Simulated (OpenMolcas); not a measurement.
# Pa⁴⁺ complex: multiconfigurational calculation

System: Pa⁴⁺ with 8 ligands (F; cube, 2.42 Å), neutralised by 8 outer point charges of +0.5 e, whose field is part of the energies.
Method: state-averaged CASSCF, active space 1 electron in the shell 5f, basis ANO-RCC-VTZP on the metal and ANO-RCC-VDZP on the ligands, DKH2 scalar Hamiltonian, spin-orbit coupling by RASSI with atomic mean-field integrals (OpenMolcas).

## Input
```
&GATEWAY
Coord
9

Pa 0.0 0.0 0.0
F 1.397188 1.397188 1.397188
F 1.397188 1.397188 -1.397188
F 1.397188 -1.397188 1.397188
F 1.397188 -1.397188 -1.397188
F -1.397188 1.397188 1.397188
F -1.397188 1.397188 -1.397188
F -1.397188 -1.397188 1.397188
F -1.397188 -1.397188 -1.397188
Basis=Pa.ANO-RCC-VTZP,F.ANO-RCC-VDZP
Group=XYZ
NoMove
AngMom=0.0 0.0 0.0
AMFI
RICD
XField
4 Angstrom 0
3.244709 3.244709 3.244709 0.500000
3.244709 3.244709 -3.244709 0.500000
3.244709 -3.244709 3.244709 0.500000
3.244709 -3.244709 -3.244709 0.500000
&SEWARD
&RASSCF
FileOrb=start.orb
Symmetry=2
Spin=2
nActEl=1 0 0
Inactive=41 42
Ras2=0 7
CIRoot=7 7 1
SDav=7
CIMx=300
Iter=150 100
PrWF=0.3
OrbListing=Nothing
MaxOrb=0
LevShft=1.0
>>> COPY $Project.JobIph JOB001
&RASSI
NrOfJobIphs=1 7
1 2 3 4 5 6 7
IphNames
JOB001
EJob
SpinOrbit
DIPRint=1.0
SOCoupling=1000.0
Subsets=2
Property=9
'ANGMOM' 1 'ANGMOM' 2 'ANGMOM' 3 'MLTPL  1' 1 'MLTPL  1' 2 'MLTPL  1' 3
'AMFI' 1 'AMFI' 2 'AMFI' 3
SOProperty=3
'ANGMOM' 1 'ANGMOM' 2 'ANGMOM' 3
```

The file start.orb holds starting orbitals from an earlier step. A driver script formed the levels outside the program, from RASSI's spin-orbit matrix and the active-space energies, averaged over the components of each term or state.

Hardware: 1 thread of Arm Neoverse V2, 24 GiB of memory available, shared host.

Launched with:
```bash
OMP_NUM_THREADS=1 MOLCAS_MEM=2457 MOLCAS_PROJECT=a pymolcas a.inp > a.log  # once for each step of the input, in one work folder
```

## Log (extracts)
```
--- SEWARD ---
Basis set label: PA.ANO-RCC...9S8P6D4F2G1H.

      Electronic valence basis set:
      ------------------
      Associated Effective Charge  91.000000 au
      Associated Actual Charge     91.000000 au
      Nuclear Model: Point charge

      Shell  nPrim  nBasis  Cartesian Spherical Contaminant
         s      27       9        X
         p      24       8        X
         d      18       6                 X
         f      14       4                 X
         g       6       2                 X
         h       3       1                 X
                  Relativistic Douglas-Kroll-Hess integrals:
                    - DKH order of Hamiltonian: 2
                    - DKH order of Properties : 0
                  Atomic mean-field integrals
--- RASSCF ---
Wave function specifications:
      -----------------------------

      Number of closed shell electrons         166
      Number of electrons in active shells       1
      Max number of holes in RAS1 space          0
      Max nr of electrons in RAS3 space          0
      Number of inactive orbitals               83
      Number of active orbitals                  7
      Number of secondary orbitals             142
      Spin quantum number                      0.5
      State symmetry                             2
Orbital specifications:
      -----------------------

      Symmetry species                           1   2
                                                ag  au
      Frozen orbitals                            0   0
      Inactive orbitals                         41  42
      Active orbitals                            0   7
      RAS1 orbitals                              0   0
      RAS2 orbitals                              0   7
      RAS3 orbitals                              0   0
      Secondary orbitals                        72  70
      Deleted orbitals                           0   0
      Number of basis functions                113 119
      Number of CSFs                             7
      Number of root(s) required                 7
      Iter CI   SX   CI       RASSCF       Energy    max ROT     max BLB   max BLB  Level Ln srch  Step   QN
          iter iter root      energy       change     param      element    value   shift minimum  type update
 Nr of preliminary CI iterations:   1
      Total energies have been shifted. Add               -27000.00 au
        1   1   11    0  -974.55957293    0.00E+00  -7.31E-02   32  96 2 -2.98E-01*  0.70   0.00    SX    NO
        2   1   12    0  -975.63519719   -1.08E+00* -3.35E-02   36  51 1 -6.56E-02*  0.65   0.00    SX    NO
        3   1   12    0  -975.74590382   -1.11E-01*  7.58E-03   23  78 1  4.23E-02*  0.72   0.00    SX    NO
        4   1   12    0  -975.76460552   -1.87E-02* -4.03E-03   36  51 1 -1.33E-02*  0.74   0.00    SX    NO
        5   1   11    0  -975.76945084   -4.85E-03*  4.27E-03   36  51 1 -6.35E-03*  0.75   2.13    LS   YES
        6   1   11    0  -975.77137266   -1.92E-03* -2.60E-03   20  68 2 -5.79E-03*  0.76   1.07    QN   YES
        7   1   10    0  -975.77168738   -3.15E-04* -1.54E-03   20  68 2 -2.34E-03*  0.76   1.55    QN   YES
        8   1    9    0  -975.77179377   -1.06E-04*  2.56E-04   22  80 2 -6.78E-04*  0.76   1.19    QN   YES
        9   1    8    0  -975.77180687   -1.31E-05*  1.58E-04   22  70 2  5.34E-04*  0.76   1.62    LS   YES
       10   1    8    0  -975.77180895   -2.08E-06*  2.95E-04   22  70 2  6.60E-04*  0.76   0.95    QN   YES
       11   1    7    0  -975.77181136   -2.42E-06*  1.63E-04   22  70 2  2.12E-04*  0.76   1.55    LS   YES
       12   1    8    0  -975.77181171   -3.46E-07* -6.31E-05   22  80 2  1.37E-04*  0.76   1.00    QN   YES
       13   1    7    0  -975.77181183   -1.18E-07* -3.57E-05   17  67 1 -4.04E-05   0.76   1.48    QN   YES
       14   1    5    0  -975.77181186   -3.08E-08* -4.69E-06   22  46 2  1.23E-05   0.76   1.07    QN   YES
       15   1    5    0  -975.77181186   -2.18E-09  -4.11E-06   22  46 2  6.71E-06   0.76   1.38    QN   YES
      Convergence after 15 iterations
       16   1    5    0  -975.77181186   -3.97E-10  -4.11E-06   22  46 2  1.72E-06   0.76   1.38    QN   YES
      Natural orbitals and occupation numbers for root  1
      sym 2:   1.000000   0.000000  -0.000000   0.000000   0.000000  -0.000000   0.000000
      Natural orbitals and occupation numbers for root  2
      sym 2:  -0.000000   0.000000  -0.000000  -0.000000  -0.000000   1.000000   0.000000
      Natural orbitals and occupation numbers for root  3
      sym 2:  -0.000000  -0.000000  -0.000000  -0.000000  -0.000000  -0.000000   1.000000
::    RASSCF root number  1 Total energy: -27975.77494768
::    RASSCF root number  2 Total energy: -27975.77494768
::    RASSCF root number  3 Total energy: -27975.77494768
::    RASSCF root number  4 Total energy: -27975.77458667
::    RASSCF root number  5 Total energy: -27975.77458667
::    RASSCF root number  6 Total energy: -27975.77458667
::    RASSCF root number  7 Total energy: -27975.75407996
--- RASSI ---
SPIN-FREE ENERGIES:
  (Shifted by EMIN (a.u.) =     -27975.7749476841)

 SF State       Relative EMIN(au)   Rel lowest level(eV)    D:o, cm**(-1)

     1             0.0000000000        0.0000000000              0.0000
     2             0.0000000000        0.0000000000              0.0000
     3             0.0000000000        0.0000000000              0.0000
     4             0.0003610122        0.0098236423             79.2330
     5             0.0003610122        0.0098236423             79.2330
     6             0.0003610122        0.0098236423             79.2330
     7             0.0208677243        0.5678397061           4579.9361
     Dipole printing threshold changed to   1.00000000E+00
Eigenvalues of complex Hamiltonian:
   -----------------------------------
  (Shifted by EMIN (a.u.) =     -27975.7749476841)

 SO State       Relative EMIN(au)   Rel lowest level(eV)    D:o, cm**(-1)

     1            -0.0156440595        0.0000000007              0.0000
     2            -0.0156440595        0.0000000000              0.0000
     3            -0.0156440595        0.0000000007              0.0000
     4            -0.0156440595        0.0000000000              0.0000
     5            -0.0103889233        0.1429995415           1153.3691
     6            -0.0103889233        0.1429995415           1153.3691
     7             0.0119530864        0.7509565987           6056.8734
     8             0.0119530864        0.7509565987           6056.8734
     9             0.0122171051        0.7581409116           6114.8188
    10             0.0122171051        0.7581409127           6114.8188
    11             0.0122171051        0.7581409127           6114.8188
    12             0.0122171051        0.7581409116           6114.8188
    13             0.0272405067        1.1669484948           9412.0744
    14             0.0272405067        1.1669484948           9412.0744
Weights of the five most important spin-orbit-free states for each spin-orbit state.

 SO State  Total energy (au)           Spin-free states, spin, and weights
 -------------------------------------------------------------------------------------------------------
    1        -0.015644       4 0.5  0.2207    5 0.5  0.2121    6 0.5  0.2007    3 0.5  0.1932    1 0.5  0.1385
    2        -0.015644       6 0.5  0.2217    5 0.5  0.2103    2 0.5  0.2096    4 0.5  0.2017    1 0.5  0.1058
    3        -0.015644       4 0.5  0.2207    5 0.5  0.2121    6 0.5  0.2007    3 0.5  0.1932    1 0.5  0.1385
    4        -0.015644       6 0.5  0.2217    5 0.5  0.2103    2 0.5  0.2096    4 0.5  0.2017    1 0.5  0.1058
    5        -0.010389       3 0.5  0.2769    2 0.5  0.2769    1 0.5  0.2769    7 0.5  0.1694    6 0.5  0.0000
    6        -0.010389       3 0.5  0.2769    2 0.5  0.2769    1 0.5  0.2769    7 0.5  0.1694    6 0.5  0.0000
    7         0.011953       5 0.5  0.3333    6 0.5  0.3333    4 0.5  0.3333    3 0.5  0.0000    2 0.5  0.0000
    8         0.011953       5 0.5  0.3333    6 0.5  0.3333    4 0.5  0.3333    3 0.5  0.0000    2 0.5  0.0000
    9         0.012217       1 0.5  0.3131    3 0.5  0.2955    4 0.5  0.1473    6 0.5  0.1349    5 0.5  0.0842
   10         0.012217       2 0.5  0.3975    5 0.5  0.1601    3 0.5  0.1268    6 0.5  0.1094    1 0.5  0.1093
   11         0.012217       2 0.5  0.3974    5 0.5  0.1602    3 0.5  0.1271    6 0.5  0.1093    1 0.5  0.1091
   12         0.012217       1 0.5  0.3133    3 0.5  0.2954    4 0.5  0.1474    6 0.5  0.1349    5 0.5  0.0841
```

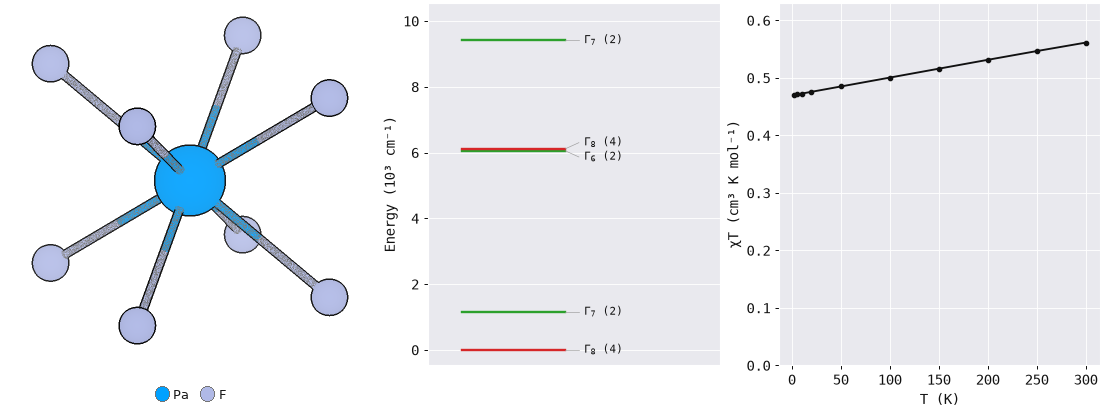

**Figure 1.** Pa⁴⁺ (5f) with 8 ligands, F⁻, at 2.42 Å (arrangement: cube, Oh), neutralised by outer point charges of +0.5 e, and its levels and susceptibility. Labels give the representation in O, Td, D4 or D3 as the site allows (double group for half-integer spin) where it could be assigned and, in brackets, the degeneracy; spin-free states, where drawn, share the zero of the spin-orbit levels. Powder susceptibility by Van Vleck's formula. The ground level is Γ₈, 4-fold degenerate, 100 % from states of spin multiplicity 2, effective J = 2.50, with |mJ| = 1/2 the largest share (50 %). The next level lies at 1,150 cm⁻¹ (Γ₇). The lowest J multiplet spreads over 1,150 cm⁻¹. χT is 0.470 cm³ K mol⁻¹ at 2 K and 0.561 at 300 K, an effective moment of 2.12 μB. The active orbitals hold 96 to 99 % metal character (Löwdin), and the Mulliken charge of the metal is +2.74.

## Summary

```
                                 quantity                 value
                                  outcome             converged
      energy of the lowest spin-free term  −27975.77495 hartree
    energy of the lowest spin-orbit level  −27975.79059 hartree
largest spread among components of a term              0.0 cm⁻¹
                                wall time                  52 s
                              peak memory               1.3 GiB
```

## Remarks

Limits: covalent bonds, ligand orbitals missing from the active space; distances are set from ionic radii, not optimised.
